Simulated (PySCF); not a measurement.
Core-level calculation of C$_{26}$H$_{16}$

- system: C$_{26}$H$_{16}$ (fulminene), SMILES c1ccc2c(c1)ccc1c2ccc2c3ccc4ccccc4c3ccc12
- method: delta-SCF UKS SCAN, pcX-2 on the ionised atom, pcseg-1 elsewhere, spin-free X2C (atomic blocks) (PySCF 2.14.0)

The geometry comes from this level: GFN2-xTB.

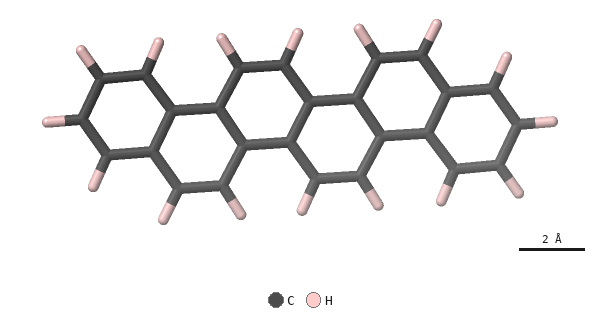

*The structure (stick view, seen on its broad side).*

Bond lengths as drawn: C–C 1.36 to 1.44 Å and C–H 1.08 Å.

### Summary

```json
{"quantity": "outcome", "value": "converged"}
{"quantity": "hardware", "value": "2 CPU threads, shared host"}
{"quantity": "wall time", "value": "2.6 min (CPU time 4.8 min)"}
{"quantity": "peak memory", "value": "1.4 GiB"}
```

### The input
```
{"job": {"kind": "xps", "atoms": [10, 11]}, "charge": 0, "multiplicity": 1}
C     -6.704684    -0.777988    -0.522068
C     -6.299986    -0.136207     0.651116
C     -4.969926     0.087163     0.901935
C     -3.974057    -0.318485    -0.004915
C     -4.393924    -0.967620    -1.190291
C     -5.762044    -1.186359    -1.427116
C     -3.418462    -1.389386    -2.127498
C     -2.096731    -1.184496    -1.909734
C     -1.623604    -0.538345    -0.735897
C     -2.567469    -0.105764     0.217053
C     -2.086749     0.535939     1.380226
C     -0.759307     0.740052     1.594512
C      0.221930     0.322942     0.666015
C      1.623500     0.538987     0.891874
C      2.096777     1.186714     2.064756
C      3.418517     1.392075     2.282067
C      4.393908     0.969089     1.345504
C      5.762031     1.187669     1.581689
C      6.704303     0.779169     0.676445
C      6.299179     0.137406    -0.496463
C      4.969110    -0.085642    -0.746984
C      3.973748     0.319498     0.160566
C      2.567299     0.105569    -0.060743
C      2.086688    -0.537627    -1.223219
C      0.759139    -0.741481    -1.437415
C     -0.222015    -0.323068    -0.509354
H     -7.755178    -0.948091    -0.707448
H     -7.042964     0.186395     1.366466
H     -4.698608     0.585699     1.818884
H     -6.056856    -1.684580    -2.340228
H     -3.753379    -1.883737    -3.028293
H     -1.396140    -1.524374    -2.654354
H     -2.782420     0.878754     2.129297
H     -0.465602     1.236554     2.504852
H      1.396614     1.527982     2.809079
H      3.753695     1.887172     3.182251
H      6.057152     1.685749     2.494555
H      7.754677     0.949463     0.861689
H      7.042116    -0.184980    -1.211780
H      4.697815    -0.584024    -1.664009
H      2.782433    -0.882288    -1.971454
H      0.465305    -1.239578    -2.346937
```

The first line tells a small driver script what to run in PySCF; the rest is the geometry in Å.

Run as:
```bash
OMP_NUM_THREADS=2 python <driver script> task.json out
```

### What the program printed
```
ground state, core basis on atom 10 (C), 475 functions
  cycle   1  E = -999.99671885  |g| = 7.43e-01
  cycle   2  E = -999.98309759  |g| = 7.86e-01
  cycle   3  E = -1000.15853756  |g| = 1.09e-01
  cycle   4  E = -1000.15850112  |g| = 1.04e-01
  cycle   5  E = -1000.16198337  |g| = 2.26e-02
  cycle   6  E = -1000.16209722  |g| = 1.10e-02
  cycle   7  E = -1000.16212823  |g| = 3.49e-03
  cycle   8  E = -1000.16213002  |g| = 1.33e-03
  cycle   9  E = -1000.16213014  |g| = 4.48e-04
  E(ground) = -1000.22004065 Eh
hole in C 1s of atom 10
  cycle   1  E = -988.90868234  |g| = 1.53e+00
  cycle   2  E = -983.31866007  |g| = 3.01e+00
  cycle   3  E = -986.98920098  |g| = 1.53e+00
  cycle   4  E = -986.53440775  |g| = 1.66e+00
  cycle   5  E = -989.43690422  |g| = 3.46e-01
  cycle   6  E = -989.38629543  |g| = 4.58e-01
  cycle   7  E = -989.52019012  |g| = 9.01e-02
  cycle   8  E = -989.52384899  |g| = 4.67e-02
  cycle   9  E = -989.52508659  |g| = 2.23e-02
  cycle  10  E = -989.52539105  |g| = 8.77e-03
  cycle  11  E = -989.52548101  |g| = 5.99e-03
  cycle  12  E = -989.52554462  |g| = 5.17e-03
  cycle  13  E = -989.52561135  |g| = 4.98e-03
  cycle  14  E = -989.52562980  |g| = 4.95e-03
  cycle  15  E = -989.52558126  |g| = 4.86e-03
  cycle  16  E = -989.52544200  |g| = 4.68e-03
  cycle  17  E = -989.52534295  |g| = 4.04e-03
  cycle  18  E = -989.52530294  |g| = 3.60e-03
  cycle  19  E = -989.52529668  |g| = 3.74e-03
  cycle  20  E = -989.52531648  |g| = 3.27e-03
  cycle  21  E = -989.52534129  |g| = 2.63e-03
  cycle  22  E = -989.52534984  |g| = 2.29e-03
  E(ion) = -989.58218272 Eh   <S^2> = 0.7953   hole on atom = 1.000   binding energy = 289.471 eV
ground state, core basis on atom 11 (C), 475 functions
  cycle   1  E = -1000.16195822  |g| = 6.12e-02
  cycle   2  E = -1000.16157451  |g| = 4.68e-02
  cycle   3  E = -1000.16171949  |g| = 3.84e-02
  cycle   4  E = -1000.16205964  |g| = 1.68e-02
  cycle   5  E = -1000.16214499  |g| = 1.78e-03
  cycle   6  E = -1000.16214683  |g| = 6.28e-04
  cycle   7  E = -1000.16214730  |g| = 3.20e-04
  E(ground) = -1000.22000167 Eh
hole in C 1s of atom 11
  cycle   1  E = -988.90855410  |g| = 1.53e+00
  cycle   2  E = -984.11769234  |g| = 2.94e+00
  cycle   3  E = -988.85791612  |g| = 9.36e-01
  cycle   4  E = -989.12145899  |g| = 7.92e-01
  cycle   5  E = -989.49194879  |g| = 2.40e-01
  cycle   6  E = -989.51410499  |g| = 1.41e-01
  cycle   7  E = -989.52388078  |g| = 5.54e-02
  cycle   8  E = -989.52539072  |g| = 2.46e-02
  cycle   9  E = -989.52577497  |g| = 8.96e-03
  cycle  10  E = -989.52586322  |g| = 6.12e-03
  cycle  11  E = -989.52594479  |g| = 5.35e-03
  cycle  12  E = -989.52601946  |g| = 5.11e-03
  cycle  13  E = -989.52607143  |g| = 5.08e-03
  cycle  14  E = -989.52606169  |g| = 5.08e-03
  cycle  15  E = -989.52597068  |g| = 4.85e-03
  cycle  16  E = -989.52582637  |g| = 4.60e-03
  cycle  17  E = -989.52574615  |g| = 4.25e-03
  cycle  18  E = -989.52572030  |g| = 3.68e-03
  cycle  19  E = -989.52571729  |g| = 3.57e-03
  cycle  20  E = -989.52573895  |g| = 2.94e-03
  cycle  21  E = -989.52574855  |g| = 2.42e-03
  E(ion) = -989.58251233 Eh   <S^2> = 0.7949   hole on atom = 1.000   binding energy = 289.461 eV
```

Hardware: 2 threads of Arm Neoverse V1. The machine was shared with other jobs.
